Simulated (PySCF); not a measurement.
**C₂H₈BNO: density, localisation and related maps**

```yaml
atoms:
  - { symbol: B, position_ang: [0.2022, -1.1548, 0.0920] }
  - { symbol: C, position_ang: [1.3362, -0.0397, -0.3293] }
  - { symbol: O, position_ang: [0.6154, 1.1961, -0.5796] }
  - { symbol: C, position_ang: [-0.5194, 1.1754, 0.1864] }
  - { symbol: N, position_ang: [-1.1177, -0.1629, 0.0016] }
  - { symbol: H, position_ang: [0.2843, -1.5171, 1.2212] }
  - { symbol: H, position_ang: [0.0450, -2.0320, -0.6913] }
  - { symbol: H, position_ang: [1.8815, -0.2468, -1.2497] }
  - { symbol: H, position_ang: [2.0763, 0.1533, 0.4559] }
  - { symbol: H, position_ang: [-1.1811, 1.9873, -0.1401] }
  - { symbol: H, position_ang: [-0.2987, 1.2812, 1.2631] }
  - { symbol: H, position_ang: [-1.8279, -0.3915, 0.6878] }
  - { symbol: H, position_ang: [-1.5005, -0.2480, -0.9358] }
```

Geometry: GFN2-xTB.

The calculation used PBE0/pcSseg-1, SCF density, gas phase, non-relativistic (PySCF).

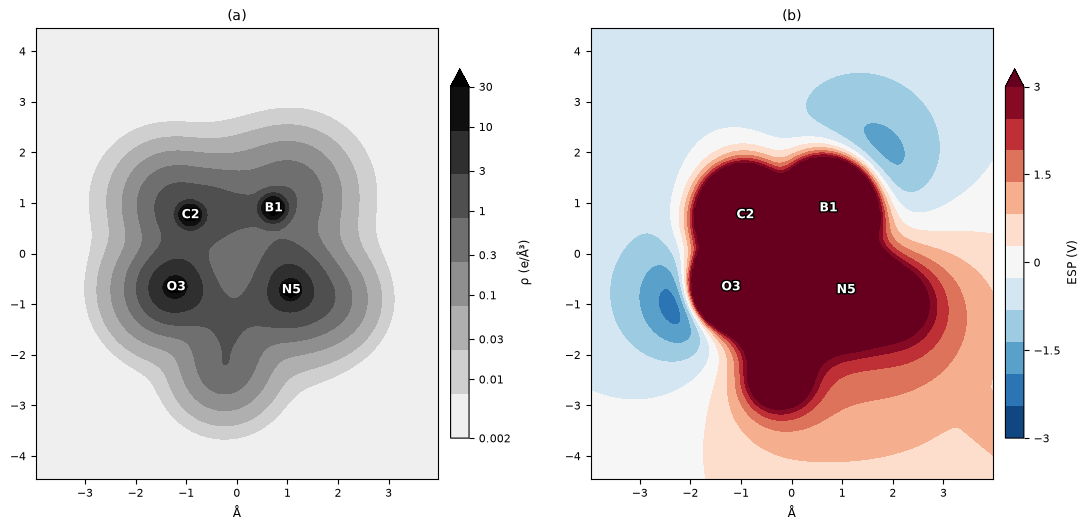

Figure 1. (a) total electron density; (b) molecular electrostatic potential on the plane of atoms C2, B1 and N5.

> Interpret the plot.

- The plane passes through B, C, O and N nuclei.
- C–B (1.65 Å): ρ is about 1.3 e/Å³ halfway.
- B–N (1.65 Å): the density is about 1.1 e/Å³ at the midpoint.
- C–O (1.45 Å): ρ is about 1.9 e/Å³ halfway, with its minimum of 1.6 e/Å³ about 0.5 Å from C.
- In this plane, outside the dense part of the molecule, the potential is most negative (−2.1 V) near O3.

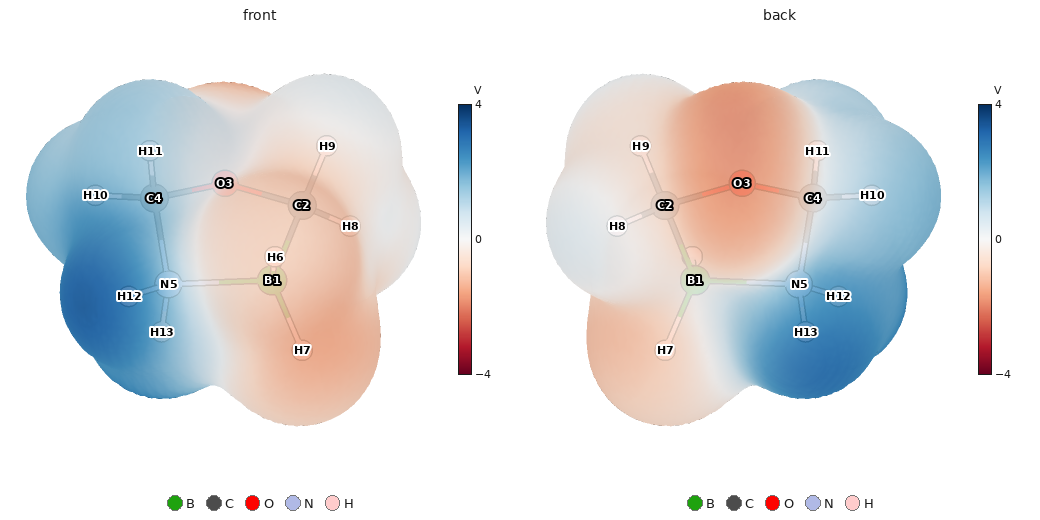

Figure 2. The electrostatic potential painted on the density surface at 0.004 e/bohr³, seen from the front and from behind; red is negative and blue positive.

> Which sites attract a positive test charge, and which a negative one?

A positive charge is drawn to the negative regions and a negative charge to the positive ones. The most negative region (about −1.8 V) lies over O3, the most positive (about +3.2 V) over H12. O3 is a likely acceptor of a hydrogen bond.

> How polar is the molecule by this calculation?

Its dipole moment is 4.33 D.

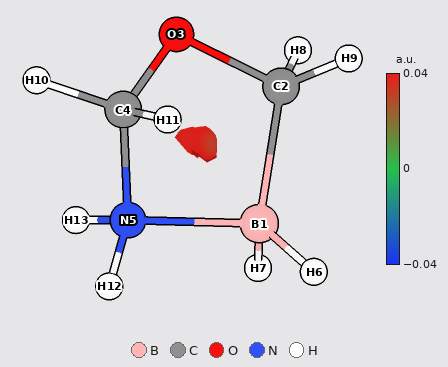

Figure 3. Non-covalent interaction (NCI) plot: the surface where the reduced density gradient is 0.4, for densities under 0.05 a.u., coloured by sign(λ₂)ρ; seen at a tilt.

> Identify the weak interactions.

Inside the ring or cage of B1, C2, O3, C4 and N5: steric crowding (red).

Run time: the PBE0/pcSseg-1 NMR shielding run behind this (13 atoms in its input) took 25 s on one thread of Arm Neoverse N1, with a peak memory of 0.56 GiB. The host was shared with other jobs, which can slow a run.
